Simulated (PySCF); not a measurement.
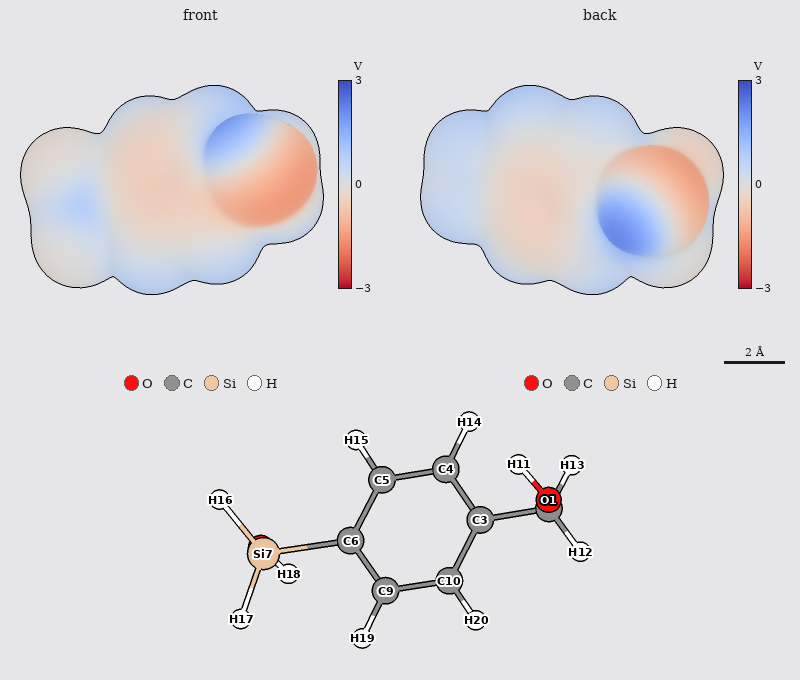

Figure. C$_{7}$H$_{10}$O$_{2}$Si (SMILES OCc1ccc([SiH2]O)cc1). The electrostatic potential painted on the density surface at 0.001 e/bohr³, seen from the front and from behind; the colour scale runs from red (negative) to blue (positive). The bare structure is drawn below in the same view.

Geometry: GFN2-xTB.

Theory: PBE0/pcSseg-1, SCF density, gas phase, non-relativistic in PySCF.

Input

```
{"job": {"kind": "nmr", "xc": "PBE0", "basis": "pcSseg-1"}, "charge": 0, "multiplicity": 1}
O      3.750538    -0.487579    -0.081732
C      2.943661     0.565119     0.410375
C      1.476508     0.312391     0.174757
C      0.653564    -0.127332     1.203542
C     -0.681293    -0.397965     0.964989
C     -1.236841    -0.247506    -0.302398
Si    -3.071620    -0.611362    -0.592604
O     -4.018972     0.418432     0.239943
C     -0.398083     0.183010    -1.326307
C      0.936042     0.460869    -1.096217
H      3.447627    -1.313525     0.311658
H      3.272050     1.455261    -0.132354
H      3.132380     0.717949     1.483394
H      1.061138    -0.252216     2.198134
H     -1.308191    -0.732142     1.780031
H     -3.465254    -1.885740    -0.008550
H     -3.333818    -0.510780    -2.030586
H     -3.936718     1.365013     0.159594
H     -0.799666     0.305123    -2.322606
H      1.571799     0.793658    -1.903977
```

Run with:

```sh
OMP_NUM_THREADS=1 python probes_run.py task.json out
```

### Describe the electrostatic potential map.

The most negative region (about −1.4 V) lies over O1, the most positive (about +2.0 V) over H18. O1 is a likely acceptor of a hydrogen bond.

Time and hardware: the PBE0/pcSseg-1 NMR shielding run behind this (20 atoms in its input) took 62 s of wall time on one thread of Arm Neoverse V1, with a peak memory of 1.1 GiB. The host was shared with other jobs, which can slow a run.
